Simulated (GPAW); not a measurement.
## Geometry relaxation, with input and output: C3H3O

The run: geometry relaxation of C3H3O, multiplicity 2. Method and program: optB88-vdW/dzp, UKS, scalar-relativistic datasets (GPAW 26.7.0).

The atoms were displaced at random from an optimised geometry.

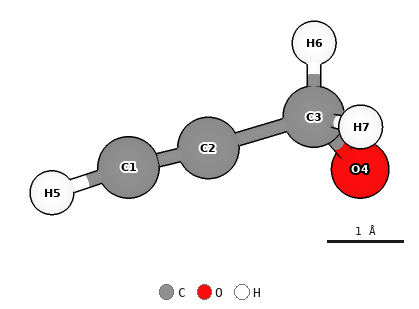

**Figure 1.** The starting structure (ball-and-stick view, seen at a tilt; atoms are numbered from 1 in the order of the input). Bond lengths as drawn: C–C 1.14 to 1.49 Å, C–H 1.00 to 1.11 Å and C–O 1.41 Å.

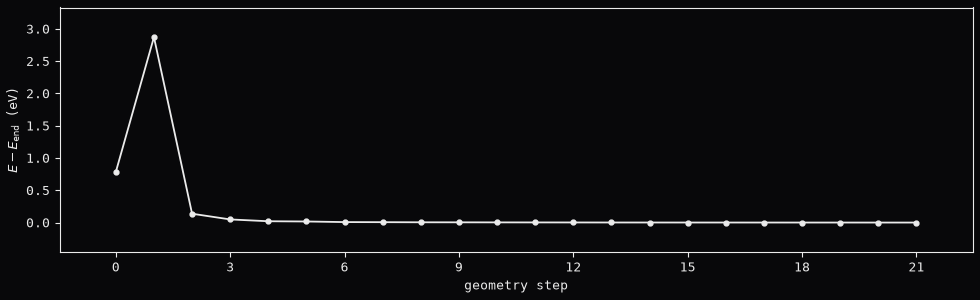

**Figure 2.** Progress of the relaxation, step by step (steps are counted from 0).

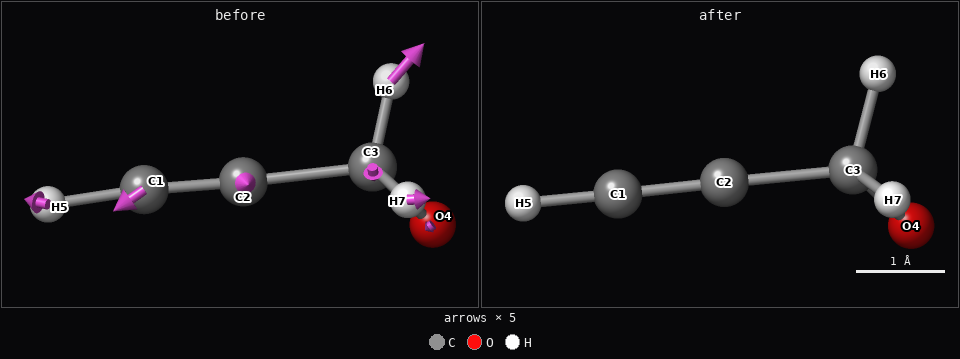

**Figure 3.** Before (left) and after (right) the relaxation, at one scale (ball-and-stick view, seen at a tilt). The pink arrows give the displacements, magnified 5 times. The largest move after the best rigid fit is that of H6, 0.12 Å. Largest moves by element: H 0.12 Å, C 0.09 Å, O 0.02 Å. Distances before and after: C3–H6 1.002 → 1.134 Å, C1–C2 1.141 → 1.224 Å, C3–H7 1.084 → 1.135 Å, C3–O4 1.412 → 1.370 Å. Among the angles that change: H6–C3–H7 107.7° → 101.4°, C1–C2–C3 173.2° → 179.4°, C2–C1–H5 175.6° → 179.4°. The energy falls by 0.783 eV in 21 geometry steps. The largest force component goes from 7.9 to 0.025 eV/Å. (Atoms are counted from 1 in the order of the input.)

The input and output of the run follow.

The input (run.py)
```python
from ase import Atoms
from ase.io import write
from ase.optimize import BFGS
from gpaw import GPAW

# Set up the molecule
atoms = Atoms(["C", "C", "C", "O", "H", "H", "H"],
    positions=[[ -1.157008,   0.787530,  -0.867652],
               [ -0.380493,   0.169343,  -0.304437],
               [  0.716964,  -0.484769,   0.455275],
               [  0.404733,  -1.777379,   0.931188],
               [ -1.974476,   1.356751,  -1.365061],
               [  1.520173,  -0.557455,  -0.138993],
               [  0.995994,   0.112276,   1.316470]])
atoms.center(vacuum=3.5)
atoms.set_initial_magnetic_moments([0.25, 0.25, 0.25, 0.25, 0.0, 0.0, 0.0])

# Calculator
calc = GPAW(mode="lcao",
            basis="dzp",
            h=0.18,
            xc={"name": "optB88-vdW", "backend": "libvdwxc"},
            occupations={"name": "fermi-dirac", "width": 0.0, "fixmagmom": True},
            maxiter=150,
            poissonsolver={"name": "MomentCorrectionPoissonSolver", "poissonsolver": "fast", "moment_corrections": 9},
            symmetry="off",
            legacy_gpaw=True,
            txt="c3h3o.txt")
atoms.calc = calc

opt = BFGS(atoms, trajectory="c3h3o.traj")
converged = opt.run(fmax=0.03, steps=60)
print("Converged:", converged)
print(f"Final energy            {atoms.get_potential_energy():.5f} eV")
print(f"r(C1-C0)                {atoms.get_distance(1, 0):.4f} Ang")
print(f"r(H6-C2): {atoms.get_distance(6, 2):.4f} Ang")
write("relaxed.xyz", atoms)
```

Run as:
```bash
python run.py > run.log
```

The program's output
```
Step     Time          Energy          fmax
BFGS:    0 00:00:00      -50.113975       11.320975
BFGS:    1 00:00:47      -48.025688       20.693102
BFGS:    2 00:01:28      -50.760632        4.817010
BFGS:    3 00:02:02      -50.849032        2.543060
BFGS:    4 00:02:30      -50.877166        0.317190
BFGS:    5 00:02:52      -50.880854        0.276596
BFGS:    6 00:03:21      -50.890210        0.197435
BFGS:    7 00:03:37      -50.891542        0.143872
BFGS:    8 00:04:02      -50.893370        0.082332
BFGS:    9 00:04:18      -50.893895        0.079336
BFGS:   10 00:04:43      -50.894720        0.100214
BFGS:   11 00:04:59      -50.895320        0.091069
BFGS:   12 00:05:27      -50.895796        0.121693
BFGS:   13 00:05:49      -50.896438        0.057658
BFGS:   14 00:06:05      -50.896640        0.039107
BFGS:   15 00:06:21      -50.896799        0.037257
BFGS:   16 00:06:37      -50.896929        0.051361
BFGS:   17 00:06:59      -50.897065        0.054013
BFGS:   18 00:07:12      -50.897198        0.038561
BFGS:   19 00:07:38      -50.897192        0.064328
BFGS:   20 00:07:55      -50.897384        0.038697
BFGS:   21 00:08:12      -50.897469        0.027193
Converged: True
Final energy            -50.89747 eV
r(C1-C0)                1.2244 Ang
r(H6-C2): 1.1350 Ang
```

Trajectory as extended XYZ (Å, eV, eV/Å), 22 frames, from step=0 to step=21
```
7
Properties=species:S:1:pos:R:3:forces:R:3 step=0 energy=-50.11397
C     4.3175    6.0649    3.9974   -7.9345   5.9420  -5.4681
C     5.0940    5.4467    4.5606    7.3265  -5.1791   5.3221
C     6.1914    4.7926    5.3203   -5.1539  -1.0291   1.6662
O     5.8792    3.5000    5.7962    0.2450   0.4268  -0.0908
H     3.5000    6.6341    3.5000    0.7428  -0.5059   0.3553
H     6.9946    4.7199    4.7261    4.3285  -0.3953  -2.8595
H     6.4705    5.3897    6.1815    0.4207   0.7792   1.0466
7
Properties=species:S:1:pos:R:3:forces:R:3 step=1 energy=-48.02569
C     4.2041    6.1498    3.9193   14.7237 -10.7400   9.8016
C     5.1986    5.3727    4.6367  -13.9243  10.1868  -9.9231
C     6.1178    4.7779    5.3441    5.2343  -3.5320   3.1204
O     5.8827    3.5061    5.7950   -0.0294  -0.7620   0.2868
H     3.5106    6.6269    3.5051   -6.6324   4.4626  -4.0307
H     7.0565    4.7143    4.6852    0.2129  -0.0446   0.2383
H     6.4765    5.4008    6.1965    0.3448   0.4572   0.4678
7
Properties=species:S:1:pos:R:3:forces:R:3 step=2 energy=-50.76063
C     4.2732    6.0996    3.9650    2.2433  -1.8272   1.6795
C     5.1330    5.4210    4.5900   -3.3847   2.6311  -2.1966
C     6.1386    4.7566    5.3641    0.9912  -0.4160  -0.4505
O     5.8829    3.5025    5.7964   -0.0512  -0.7478   0.2711
H     3.4750    6.6509    3.4833   -0.1373   0.0874  -0.1760
H     7.0646    4.7134    4.6820    0.0256  -0.1072   0.3726
H     6.4791    5.4046    6.2008    0.2967   0.3695   0.4725
7
Properties=species:S:1:pos:R:3:forces:R:3 step=3 energy=-50.84903
C     4.2829    6.0893    3.9747   -1.8144   1.3024  -1.2161
C     5.1019    5.4465    4.5716    1.5735  -1.1397   1.3757
C     6.1454    4.7564    5.3501   -0.0498  -0.0371  -0.2632
O     5.8821    3.4911    5.8005    0.0159  -0.0333   0.0039
H     3.4857    6.6435    3.4882   -0.0066   0.0198  -0.1067
H     7.0647    4.7116    4.6879    0.1966  -0.1061   0.1419
H     6.4835    5.4101    6.2081    0.0638   0.0066   0.0414
7
Properties=species:S:1:pos:R:3:forces:R:3 step=4 energy=-50.87717
C     4.2748    6.0951    3.9691   -0.0283  -0.0665   0.0616
C     5.1089    5.4414    4.5789   -0.2132   0.2305   0.0453
C     6.1482    4.7537    5.3501    0.0452  -0.0542  -0.1203
O     5.8823    3.4906    5.8006    0.0250  -0.0988   0.0420
H     3.4810    6.6469    3.4844   -0.1569   0.1154  -0.1882
H     7.0667    4.7106    4.6893    0.2383  -0.1041   0.1169
H     6.4843    5.4103    6.2085    0.0765  -0.0206   0.0334
7
Properties=species:S:1:pos:R:3:forces:R:3 step=5 energy=-50.88085
C     4.2724    6.0955    3.9687   -0.0502  -0.0431   0.0508
C     5.1070    5.4439    4.5808   -0.1874   0.2016   0.0275
C     6.1488    4.7527    5.3479    0.0669  -0.0371  -0.0453
O     5.8826    3.4889    5.8013    0.0289  -0.0453   0.0169
H     3.4788    6.6485    3.4815   -0.1117   0.0832  -0.1558
H     7.0706    4.7089    4.6911    0.2020  -0.0898   0.1117
H     6.4855    5.4102    6.2093    0.0537  -0.0694  -0.0169
7
Properties=species:S:1:pos:R:3:forces:R:3 step=6 energy=-50.89021
C     4.2589    6.0981    3.9670   -0.0679  -0.0100   0.0642
C     5.0969    5.4573    4.5896    0.0266   0.0258   0.0021
C     6.1538    4.7484    5.3410   -0.0312   0.0393   0.0486
O     5.8851    3.4830    5.8036    0.0168   0.1798  -0.0704
H     3.4690    6.6559    3.4673    0.0268  -0.0203  -0.0482
H     7.0906    4.7002    4.7013    0.0147  -0.0290   0.0753
H     6.4914    5.4058    6.2098    0.0023  -0.1698  -0.1006
7
Properties=species:S:1:pos:R:3:forces:R:3 step=7 energy=-50.89154
C     4.2561    6.0981    3.9679   -0.0756   0.0017   0.0600
C     5.0958    5.4598    4.5910    0.0464   0.0168  -0.0118
C     6.1539    4.7484    5.3403   -0.0218   0.0602  -0.0043
O     5.8857    3.4847    5.8029   -0.0007   0.1167  -0.0511
H     3.4678    6.6568    3.4643    0.0508  -0.0411  -0.0240
H     7.0938    4.6985    4.7040   -0.0165  -0.0139   0.0619
H     6.4924    5.4028    6.2086    0.0138  -0.1287  -0.0628
7
Properties=species:S:1:pos:R:3:forces:R:3 step=8 energy=-50.89337
C     4.2501    6.0979    3.9711   -0.0632   0.0262   0.0434
C     5.0948    5.4645    4.5926    0.0579   0.0123  -0.0283
C     6.1538    4.7500    5.3380   -0.0086   0.0222  -0.0497
O     5.8864    3.4892    5.8010   -0.0563   0.0149  -0.0218
H     3.4670    6.6572    3.4590    0.0609  -0.0554  -0.0001
H     7.0983    4.6954    4.7098   -0.0218   0.0218   0.0079
H     6.4945    5.3954    6.2057    0.0425  -0.0203   0.0326
7
Properties=species:S:1:pos:R:3:forces:R:3 step=9 energy=-50.89390
C     4.2479    6.0979    3.9732   -0.0440   0.0178   0.0560
C     5.0954    5.4661    4.5922    0.0586   0.0193  -0.0316
C     6.1535    4.7509    5.3369   -0.0034   0.0196  -0.0503
O     5.8856    3.4913    5.7999   -0.0728  -0.0311  -0.0052
H     3.4679    6.6564    3.4576    0.0314  -0.0378  -0.0100
H     7.0987    4.6950    4.7116   -0.0046   0.0285  -0.0192
H     6.4958    5.3927    6.2052    0.0445   0.0126   0.0495
7
Properties=species:S:1:pos:R:3:forces:R:3 step=10 energy=-50.89472
C     4.2431    6.0981    3.9788    0.0061   0.0020   0.0453
C     5.0978    5.4697    4.5905    0.0436   0.0314  -0.0219
C     6.1532    4.7530    5.3340    0.0301  -0.0219   0.0028
O     5.8823    3.4945    5.7976   -0.0879  -0.0482  -0.0012
H     3.4698    6.6541    3.4544   -0.0244  -0.0022  -0.0332
H     7.0998    4.6950    4.7142    0.0286   0.0348  -0.0610
H     6.4990    5.3879    6.2053    0.0343   0.0435   0.0514
7
Properties=species:S:1:pos:R:3:forces:R:3 step=11 energy=-50.89532
C     4.2405    6.0984    3.9825    0.0268  -0.0150   0.0510
C     5.1002    5.4720    4.5891    0.0272   0.0453  -0.0256
C     6.1535    4.7537    5.3326    0.0447  -0.0260   0.0339
O     5.8788    3.4957    5.7962   -0.0809  -0.0417  -0.0029
H     3.4708    6.6526    3.4522   -0.0478   0.0119  -0.0371
H     7.1007    4.6958    4.7146    0.0378   0.0270  -0.0673
H     6.5014    5.3859    6.2062    0.0196   0.0399   0.0315
7
Properties=species:S:1:pos:R:3:forces:R:3 step=12 energy=-50.89580
C     4.2303    6.0996    3.9967    0.1115  -0.0469  -0.0136
C     5.1094    5.4817    4.5843   -0.0401   0.0488   0.0288
C     6.1557    4.7556    5.3289    0.0778  -0.0259   0.0828
O     5.8648    3.4996    5.7908   -0.0375   0.0068  -0.0098
H     3.4730    6.6474    3.4434   -0.0762   0.0224  -0.0239
H     7.1054    4.6985    4.7144    0.0311  -0.0010  -0.0576
H     6.5103    5.3792    6.2097   -0.0349   0.0158  -0.0268
7
Properties=species:S:1:pos:R:3:forces:R:3 step=13 energy=-50.89644
C     4.2354    6.0992    3.9912    0.0461  -0.0187  -0.0045
C     5.1069    5.4780    4.5860    0.0039   0.0340   0.0333
C     6.1558    4.7543    5.3314    0.0449  -0.0071   0.0355
O     5.8683    3.4972    5.7928   -0.0308   0.0156  -0.0060
H     3.4717    6.6491    3.4470   -0.0443   0.0054  -0.0167
H     7.1036    4.6984    4.7124    0.0221  -0.0019  -0.0323
H     6.5069    5.3832    6.2092   -0.0123   0.0010  -0.0150
7
Properties=species:S:1:pos:R:3:forces:R:3 step=14 energy=-50.89664
C     4.2363    6.0992    3.9904    0.0280  -0.0036  -0.0192
C     5.1071    5.4783    4.5870    0.0092   0.0271   0.0267
C     6.1568    4.7539    5.3321    0.0214   0.0030   0.0097
O     5.8676    3.4969    5.7929   -0.0211   0.0272  -0.0047
H     3.4708    6.6492    3.4469   -0.0148  -0.0144   0.0016
H     7.1042    4.6984    4.7113    0.0091  -0.0058  -0.0160
H     6.5066    5.3839    6.2093   -0.0037  -0.0056  -0.0084
7
Properties=species:S:1:pos:R:3:forces:R:3 step=15 energy=-50.89680
C     4.2375    6.0992    3.9898    0.0064   0.0123  -0.0282
C     5.1081    5.4796    4.5882    0.0141   0.0214   0.0211
C     6.1582    4.7538    5.3327   -0.0043   0.0189  -0.0243
O     5.8658    3.4973    5.7927   -0.0096   0.0261  -0.0001
H     3.4699    6.6486    3.4467    0.0108  -0.0311   0.0175
H     7.1048    4.6986    4.7097   -0.0016  -0.0112   0.0032
H     6.5066    5.3843    6.2094    0.0094  -0.0089   0.0026
7
Properties=species:S:1:pos:R:3:forces:R:3 step=16 energy=-50.89693
C     4.2378    6.0993    3.9902   -0.0025   0.0195  -0.0320
C     5.1097    5.4821    4.5892    0.0127   0.0141   0.0126
C     6.1596    4.7543    5.3324   -0.0212   0.0237  -0.0403
O     5.8628    3.4987    5.7920    0.0022   0.0247   0.0026
H     3.4694    6.6471    3.4458    0.0207  -0.0376   0.0264
H     7.1059    4.6986    4.7088   -0.0076  -0.0144   0.0120
H     6.5076    5.3836    6.2097    0.0179  -0.0074   0.0112
7
Properties=species:S:1:pos:R:3:forces:R:3 step=17 energy=-50.89706
C     4.2380    6.0996    3.9909   -0.0042   0.0217  -0.0366
C     5.1122    5.4865    4.5906    0.0073   0.0147  -0.0018
C     6.1612    4.7555    5.3313   -0.0321   0.0212  -0.0379
O     5.8586    3.5015    5.7908    0.0352   0.0053   0.0073
H     3.4689    6.6444    3.4446    0.0175  -0.0348   0.0263
H     7.1075    4.6983    4.7079   -0.0092  -0.0116   0.0121
H     6.5096    5.3819    6.2102    0.0235  -0.0022   0.0186
7
Properties=species:S:1:pos:R:3:forces:R:3 step=18 energy=-50.89720
C     4.2387    6.0998    3.9898    0.0090   0.0185  -0.0326
C     5.1122    5.4878    4.5914    0.0061   0.0174  -0.0097
C     6.1612    4.7561    5.3306   -0.0163   0.0189  -0.0204
O     5.8588    3.5024    5.7908    0.0255  -0.0066   0.0083
H     3.4686    6.6434    3.4450    0.0042  -0.0219   0.0133
H     7.1078    4.6977    4.7080   -0.0098  -0.0038   0.0058
H     6.5100    5.3814    6.2102    0.0257   0.0027   0.0161
7
Properties=species:S:1:pos:R:3:forces:R:3 step=19 energy=-50.89719
C     4.2444    6.1009    3.9829    0.0088   0.0108   0.0247
C     5.1133    5.4940    4.5954    0.0307   0.0083  -0.0425
C     6.1622    4.7591    5.3285    0.0147  -0.0069   0.0474
O     5.8590    3.5060    5.7914   -0.0022  -0.0208  -0.0069
H     3.4667    6.6387    3.4475   -0.0470   0.0262  -0.0353
H     7.1083    4.6954    4.7068   -0.0072   0.0222  -0.0109
H     6.5119    5.3810    6.2107    0.0340   0.0034   0.0042
7
Properties=species:S:1:pos:R:3:forces:R:3 step=20 energy=-50.89738
C     4.2423    6.1009    3.9859    0.0038   0.0121   0.0111
C     5.1141    5.4930    4.5935    0.0211   0.0136  -0.0285
C     6.1621    4.7585    5.3291    0.0102  -0.0008   0.0263
O     5.8579    3.5052    5.7908    0.0093  -0.0110  -0.0078
H     3.4672    6.6395    3.4462   -0.0320   0.0121  -0.0181
H     7.1083    4.6965    4.7069   -0.0072   0.0099  -0.0020
H     6.5123    5.3807    6.2110    0.0248  -0.0003   0.0014
7
Properties=species:S:1:pos:R:3:forces:R:3 step=21 energy=-50.89747
C     4.2400    6.1015    3.9891    0.0177   0.0065  -0.0071
C     5.1164    5.4950    4.5918    0.0061   0.0222  -0.0122
C     6.1626    4.7587    5.3290    0.0111   0.0063   0.0152
O     5.8555    3.5056    5.7894    0.0247  -0.0007  -0.0113
H     3.4670    6.6388    3.4439   -0.0204   0.0035  -0.0032
H     7.1091    4.6973    4.7069   -0.0066  -0.0002   0.0016
H     6.5146    5.3793    6.2117    0.0138   0.0009  -0.0054
```

Summary

```tsv
quantity	value
outcome	converged
energy relative to the program's reference atoms	−50.8975 eV
basis functions	67
largest force	0.027 eV/Å
dipole moment	1.97 D
hardware	1 thread of Arm Neoverse V1, 24 GiB of memory available, shared host
wall time	9 min
peak memory	1 GiB
```
